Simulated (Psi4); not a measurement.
Single-point calculation, with input and output: ZrCl₃F

ZrCl₃F, computed with MP2/def2-QZVPP, RHF, core potentials def2 (Psi4 1.11).

The geometry was optimised with PBE0/def2-TZVP.

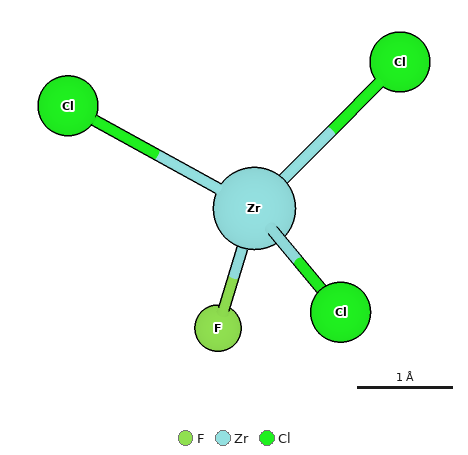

Figure 1. The structure as given in the input (ball-and-stick view, seen at a tilt). Sticks mark near contacts. Bond lengths as drawn: Cl–Zr 2.32 Å and F–Zr 1.88 Å.

**Input (cl3fzr.inp)**
```
memory 4400 mb

molecule geom {
  0 1
  F
  Zr 1 1.877365
  Cl 2 2.323603 1 109.18159
  Cl 2 2.321679 1 109.15974 3 120.04797
  Cl 2 2.322629 1 109.19228 4 119.67376
  symmetry c1
}

set {
  basis def2-QZVPP
  reference rhf
  scf_type df
  num_frozen_docc 16
}

result = energy("mp2")
```

Run on 2 threads of AMD EPYC (Zen 3), 176 GiB of memory available, shared host.

Run as:
```bash
psi4 -i cl3fzr.inp -o cl3fzr.out -n 2
```

**Log**
```
Psi4 1.11 release

   => Loading Basis Set <=

    Name: DEF2-QZVPP
    Role: ORBITAL
    Keyword: BASIS

    !!!  WARNING: ECP capability is in beta. Please check occupations closely.  !!!

         ---------------------------------------------------------
                                   SCF
                              RHF Reference
                        2 Threads,   4196 MiB Core
         ---------------------------------------------------------

  ==> Geometry <==

    Molecular point group: c1
    Full point group: C1

    Geometry (in Angstrom), charge = 0, multiplicity = 1:

       Center              X                  Y                   Z               Mass
    ------------   -----------------  -----------------  -----------------  -----------------
         F           -0.000658858777    -0.001555129365    -2.084913101787    18.998403162730
         ZR          -0.000658858777    -0.001555129365    -0.207548101787    89.904697700000
         CL          -0.000658858777    -2.196156317818     0.555902306064    34.968852682000
         CL           1.897680862522     1.096571985607     0.554433867123    34.968852682000
         CL          -1.894970127337     1.104427453935     0.555991559845    34.968852682000

  Running in c1 symmetry.

  Rotational constants: A =      0.04553  B =      0.04529  C =      0.03339 [cm^-1]
  Rotational constants: A =   1364.95996  B =   1357.62522  C =   1001.02590 [MHz]
  Nuclear repulsion =  361.380885323209668

  Charge       = 0
  Multiplicity = 1
  Electrons    = 72
  Nalpha       = 36
  Nbeta        = 36

  ==> Algorithm <==

  SCF Algorithm Type is DF.
  DIIS enabled.
  MOM disabled.
  Fractional occupation disabled.
  Guess Type is SAD.
  Energy threshold   = 1.00e-08
  Density threshold  = 1.00e-08
  Integral threshold = 1.00e-12

  ==> Primary Basis <==

  Basis Set: DEF2-QZVPP
    Blend: DEF2-QZVPP
    Number of shells: 104
    Number of basis functions: 348
    Number of Cartesian functions: 436
    Spherical Harmonics?: true
    Max angular momentum: 4

  Core potential: DEF2-QZVPP
    Number of shells: 4
    Number of ECP primitives: 14
    Number of ECP core electrons: 28
    Max angular momentum: 3

   => Loading Basis Set <=

    Name: (DEF2-QZVPP AUX)
    Role: JKFIT
    Keyword: DF_BASIS_SCF

  ==> Integral Setup <==

  DFHelper Memory: AOs need 0.616 GiB; user supplied 3.073 GiB.
  SCF_SUBTYPE=INCORE selected. In-core MEM_DF algorithm will be used.
  Using in-core AOs.

  ==> MemDFJK: Density-Fitted J/K Matrices <==

    J tasked:                   Yes
    K tasked:                   Yes
    wK tasked:                   No
    Memory [MiB]:              3147
    Algorithm:                 Core
    Schwarz Cutoff:           1E-12
    Mask sparsity (%):      10.9063
    Fitting Condition:        1E-10

   => Auxiliary Basis Set <=

  Basis Set: (DEF2-QZVPP AUX)
    Blend: DEF2-UNIVERSAL-JKFIT
    Number of shells: 188
    Number of basis functions: 716
    Number of Cartesian functions: 942
    Spherical Harmonics?: true
    Max angular momentum: 6

  Minimum eigenvalue in the overlap matrix is 3.6804717352E-04.
  Reciprocal condition number of the overlap matrix is 6.0601253480E-05.
    Using symmetric orthogonalization.

  ==> Pre-Iterations <==

  SCF Guess: Superposition of Atomic Densities via on-the-fly atomic UHF (no occupation information).

 WARNING: Atomic UHF is not converging! Try casting from a smaller basis or call Rob at CCMST.
   -------------------------
    Irrep   Nso     Nmo
   -------------------------
     A        348     348
   -------------------------
    Total     348     348
   -------------------------

  ==> Iterations <==

                           Total Energy        Delta E     RMS |[F,P]|

   @DF-RHF iter SAD: -1523.60175091573524   -1.52360e+03   0.00000e+00
   @DF-RHF iter   1: -1524.73715435738745   -1.13540e+00   1.97814e-03 ADIIS/DIIS
   @DF-RHF iter   2: -1524.85009247290645   -1.12938e-01   1.48619e-03 ADIIS/DIIS
   @DF-RHF iter   3: -1524.94039671776022   -9.03042e-02   2.37920e-04 ADIIS/DIIS
   @DF-RHF iter   4: -1524.94590016207985   -5.50344e-03   8.10294e-05 DIIS
   @DF-RHF iter   5: -1524.94735748810126   -1.45733e-03   2.12162e-05 DIIS
   @DF-RHF iter   6: -1524.94745878104050   -1.01293e-04   7.78602e-06 DIIS
   @DF-RHF iter   7: -1524.94746926909056   -1.04881e-05   2.89195e-06 DIIS
   @DF-RHF iter   8: -1524.94747057578252   -1.30669e-06   9.59561e-07 DIIS
   @DF-RHF iter   9: -1524.94747069241998   -1.16637e-07   2.42376e-07 DIIS
   @DF-RHF iter  10: -1524.94747070073868   -8.31869e-09   8.50282e-08 DIIS
   @DF-RHF iter  11: -1524.94747070176959   -1.03091e-09   2.53101e-08 DIIS
   @DF-RHF iter  12: -1524.94747070189305   -1.23464e-10   7.08691e-09 DIIS
  Energy and wave function converged.

  ==> Post-Iterations <==

    Orbital Energies [Eh]
    ---------------------

    Doubly Occupied:

       1A   -104.845871     2A   -104.845795     3A   -104.845746
       4A    -26.302522     5A    -10.573247     6A    -10.573158
       7A    -10.573096     8A     -8.039657     9A     -8.039568
      10A     -8.039506    11A     -8.039042    12A     -8.039027
      13A     -8.038954    14A     -8.038939    15A     -8.038894
      16A     -8.038878    17A     -2.669484    18A     -1.706969
      19A     -1.645343    20A     -1.645302    21A     -1.510857
      22A     -1.098498    23A     -1.087722    24A     -1.087568
      25A     -0.689918    26A     -0.672591    27A     -0.672587
      28A     -0.545448    29A     -0.536004    30A     -0.535725
      31A     -0.511395    32A     -0.511085    33A     -0.501767
      34A     -0.487021    35A     -0.486956    36A     -0.475610

    Virtual:

      37A      0.044509    38A      0.047656    39A      0.047687
      40A      0.050724    41A      0.050868    42A      0.052305
      43A      0.072708    44A      0.072761    45A      0.082164
      46A      0.160738    47A      0.164706    48A      0.164858
      49A      0.170460    50A      0.170524    51A      0.189990
      52A      0.210194    53A      0.210473    54A      0.219804
      55A      0.272314    56A      0.295321    57A      0.295323
      58A      0.310433    59A      0.326117    60A      0.326179
      61A      0.347137    62A      0.372714    63A      0.374114
      64A      0.374456    65A      0.404894    66A      0.426729
      67A      0.426965    68A      0.430857    69A      0.454061
      70A      0.454529    71A      0.466496    72A      0.466763
      73A      0.499330    74A      0.515089    75A      0.515095
      76A      0.541479    77A      0.560440    78A      0.560817
      79A      0.601296    80A      0.605996    81A      0.606102
      82A      0.612531    83A      0.612797    84A      0.623757
      85A      0.683580    86A      0.690243    87A      0.690355
      88A      0.693984    89A      0.710335    90A      0.751208
      91A      0.752571    92A      0.804271    93A      0.804954
      94A      0.807919    95A      0.872118    96A      0.881829
      97A      0.882769    98A      0.990336    99A      1.012720
     100A      1.012923   101A      1.060146   102A      1.060718
     103A      1.082175   104A      1.109340   105A      1.109890
     106A      1.130154   107A      1.159354   108A      1.162458
     109A      1.162928   110A      1.197975   111A      1.208472
     112A      1.208548   113A      1.285224   114A      1.298028
     115A      1.298533   116A      1.318883   117A      1.338932
     118A      1.382222   119A      1.414290   120A      1.414452
     121A      1.417120   122A      1.417424   123A      1.448340
     124A      1.448633   125A      1.450130   126A      1.450717
     127A      1.450911   128A      1.460208   129A      1.460618
     130A      1.476931   131A      1.524186   132A      1.524262
     133A      1.527606   134A      1.532803   135A      1.533203
     136A      1.544251   137A      1.545515   138A      1.546251
     139A      1.558086   140A      1.563259   141A      1.564509
     142A      1.573709   143A      1.612217   144A      1.634028
     145A      1.665703   146A      1.666607   147A      1.735592
     148A      1.752711   149A      1.758060   150A      1.758898
     151A      1.807557   152A      1.811214   153A      1.829023
     154A      1.838805   155A      1.839724   156A      1.904402
     157A      1.904913   158A      1.909818   159A      2.012430
     160A      2.024472   161A      2.024734   162A      2.090995
     163A      2.091207   164A      2.131529   165A      2.135940
     166A      2.152093   167A      2.208581   168A      2.228456
     169A      2.229287   170A      2.352801   171A      2.354476
     172A      2.360033   173A      2.518028   174A      2.518717
     175A      2.519578   176A      2.567462   177A      2.568083
     178A      2.586940   179A      2.609714   180A      2.610461
     181A      2.648957   182A      2.670380   183A      2.670589
     184A      2.692369   185A      2.755447   186A      2.898650
     187A      2.899448   188A      3.167909   189A      3.319741
     190A      3.321184   191A      3.337327   192A      3.417828
     193A      3.417986   194A      3.465619   195A      3.615725
     196A      3.615858   197A      3.639108   198A      3.639648
     199A      3.639992   200A      3.644620   201A      3.762601
     202A      3.778030   203A      3.778563   204A      3.778863
     205A      3.790325   206A      3.801820   207A      3.802145
     208A      3.864507   209A      3.864676   210A      3.925049
     211A      3.927922   212A      3.935955   213A      3.936008
     214A      3.937524   215A      3.937588   216A      3.939910
     217A      3.940059   218A      3.949175   219A      3.949403
     220A      3.956266   221A      3.956519   222A      3.976251
     223A      3.989426   224A      3.989997   225A      3.990205
     226A      4.007018   227A      4.007343   228A      4.007869
     229A      4.096464   230A      4.097544   231A      4.134534
     232A      4.196401   233A      4.197408   234A      4.227198
     235A      4.260162   236A      4.260238   237A      4.299150
     238A      4.315569   239A      4.315932   240A      4.320021
     241A      4.320337   242A      4.334627   243A      4.362201
     244A      4.369766   245A      4.397412   246A      4.397619
     247A      4.408584   248A      4.415198   249A      4.415717
     250A      4.440288   251A      4.452063   252A      4.454258
     253A      4.497215   254A      4.498455   255A      4.515370
     256A      4.554682   257A      4.572640   258A      4.590509
     259A      4.655773   260A      4.656394   261A      4.710110
     262A      4.711485   263A      4.848908   264A      4.851182
     265A      4.863068   266A      4.880750   267A      4.883618
     268A      4.901051   269A      5.022193   270A      5.081949
     271A      5.082033   272A      5.194085   273A      5.313361
     274A      5.314648   275A      5.382058   276A      5.622922
     277A      5.623962   278A      5.980853   279A      5.981275
     280A      6.112167   281A      6.991494   282A      6.992479
     283A      7.665801   284A      8.924983   285A      8.925198
     286A      8.992850   287A      9.972399   288A     10.252872
     289A     10.264302   290A     11.300881   291A     11.300895
     292A     11.312361   293A     11.317514   294A     11.317688
     295A     11.329893   296A     11.420303   297A     11.427380
     298A     11.427416   299A     11.451910   300A     11.468983
     301A     11.469265   302A     11.566401   303A     11.567051
     304A     11.591453   305A     11.973078   306A     11.973672
     307A     11.981063   308A     11.981100   309A     11.983704
     310A     11.983704   311A     12.015096   312A     12.015177
     313A     12.084773   314A     15.280724   315A     15.286526
     316A     15.311017   317A     15.311144   318A     15.504115
     319A     15.504144   320A     15.553430   321A     15.947612
     322A     16.643339   323A     16.643815   324A     16.895239
     325A     16.895538   326A     17.225784   327A     22.473467
     328A     29.689353   329A     29.689597   330A     29.721424
     331A     43.282975   332A     43.284881   333A     43.285046
     334A     43.286579   335A     43.286711   336A     43.289736
     337A     43.306827   338A     43.306970   339A     43.333939
     340A     55.472280   341A     74.982357   342A    100.113968
     343A    100.114218   344A    100.146058   345A    288.676554
     346A    530.275808   347A    530.276304   348A    530.331867

    Final Occupation by Irrep:
              A
    DOCC [    36 ]
    NA   [    36 ]
    NB   [    36 ]

  @DF-RHF Final Energy: -1524.94747070189305

   => Energetics <=

    Nuclear Repulsion Energy =            361.3808853232096681
    One-Electron Energy =               -2844.6772121651974885
    Two-Electron Energy =                 958.3488561400949948
    Total Energy =                      -1524.9474707018930530

Computation Completed

Properties will be evaluated at   0.000000,   0.000000,   0.000000 [a0]

Properties computed using the SCF density matrix

 Multipole Moments:

 ------------------------------------------------------------------------------------
     Multipole            Electronic (a.u.)      Nuclear  (a.u.)        Total (a.u.)
 ------------------------------------------------------------------------------------

 L = 1.  Multiply by 2.5417464519 to convert [e a0] to [Debye]
 Dipole X            :         -0.0405509            0.0397709           -0.0007800
 Dipole Y            :         -0.0965602            0.0938728           -0.0026874
 Dipole Z            :        -13.3502401           13.3656102            0.0153701
 Magnitude           :                                                    0.0156228

 ------------------------------------------------------------------------------------

	total time  =         18 seconds =       0.30 minutes

  //>>>>>>>>>>>>>>>>>>>>>>>>>>>>>>>>>>>//
  //               DFMP2               //
  //<<<<<<<<<<<<<<<<<<<<<<<<<<<<<<<<<<<//

   => Loading Basis Set <=

    Name: (DEF2-QZVPP AUX)
    Role: RIFIT
    Keyword: DF_BASIS_MP2

	 --------------------------------------------------------
	                          DF-MP2
	      2nd-Order Density-Fitted Moller-Plesset Theory
	              RMP2 Wavefunction,   2 Threads

	 --------------------------------------------------------

   => Auxiliary Basis Set <=

  Basis Set: (DEF2-QZVPP AUX)
    Blend: DEF2-QZVPP-RI
    Number of shells: 202
    Number of basis functions: 894
    Number of Cartesian functions: 1248
    Spherical Harmonics?: true
    Max angular momentum: 6

	 --------------------------------------------------------
	                 NBF =   348, NAUX =   894
	 --------------------------------------------------------
	   CLASS    FOCC     OCC    AOCC    AVIR     VIR    FVIR
	   PAIRS      16      36      20     312     312       0
	 --------------------------------------------------------

	-----------------------------------------------------------
	 ==================> DF-MP2 Energies <====================
	-----------------------------------------------------------
	 Reference Energy          =   -1524.9474707018930530 [Eh]
	 Singles Energy            =      -0.0000000000000000 [Eh]
	 Same-Spin Energy          =      -0.3378772595431527 [Eh]
	 Opposite-Spin Energy      =      -0.9524690479492812 [Eh]
	 Correlation Energy        =      -1.2903463074924340 [Eh]
	 Total Energy              =   -1526.2378170093854806 [Eh]
	-----------------------------------------------------------
	 ================> DF-SCS-MP2 Energies <==================
	-----------------------------------------------------------
	 SCS Same-Spin Scale       =       0.3333333333333333 [-]
	 SCS Opposite-Spin Scale   =       1.2000000000000000 [-]
	 SCS Same-Spin Energy      =      -0.1126257531810509 [Eh]
	 SCS Opposite-Spin Energy  =      -1.1429628575391375 [Eh]
	 SCS Correlation Energy    =      -1.2555886107201883 [Eh]
	 SCS Total Energy          =   -1526.2030593126132771 [Eh]
	-----------------------------------------------------------

	total time  =          7 seconds =       0.12 minutes

    Psi4 run time: 0:00:24.96
```

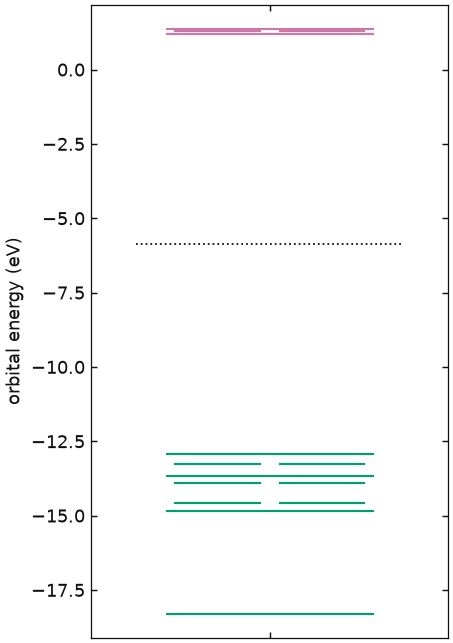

Figure 2. Orbital energies near the frontier (SCF reference); the dotted line parts filled from empty levels, and levels within 0.02 eV of each other stand side by side. Highest filled −12.94 eV, lowest empty 1.21 eV, 14.15 eV apart.

**Results in brief**

```tsv
quantity	value
outcome	converged
total energy	−1526.237817 hartree
SCF energy	−1524.947471 hartree
MP2 energy	−1526.237817 hartree
correlation energy	−1.290346 hartree
basis functions	348
HOMO of the SCF reference	−12.94 eV
LUMO of the SCF reference	1.21 eV
wall time	28 s (CPU time 57 s)
peak memory	1.1 GiB
```
